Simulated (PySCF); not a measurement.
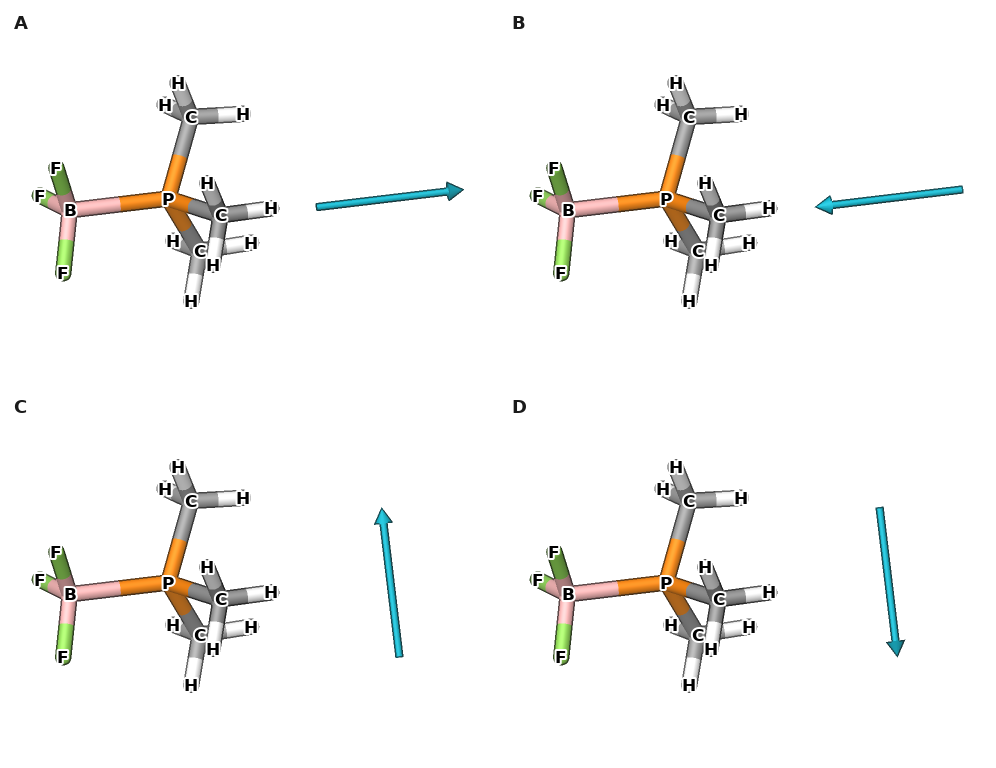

The same molecule four times, each with an arrow. The computed structure is the end point of a GFN2-xTB optimisation. No frequency run is at hand to confirm it as a minimum. Method: B3LYP/pcJ-1, gas phase (PySCF 2.14.0).

**Which arrow points along the dipole moment, from the negative to the positive end?**

A. The dipole moment is 6.77 D.

The geometry is semi-empirical. Around B, P such bond lengths and angles can be off by a tenth of an ångström or more and by several degrees, and values that hang on the shape move with them.

Time and hardware: the B3LYP/pcJ-1 indirect spin-spin coupling run behind this (17 atoms in its input) took 3.3 min (wall time) on one thread (processor not recorded).
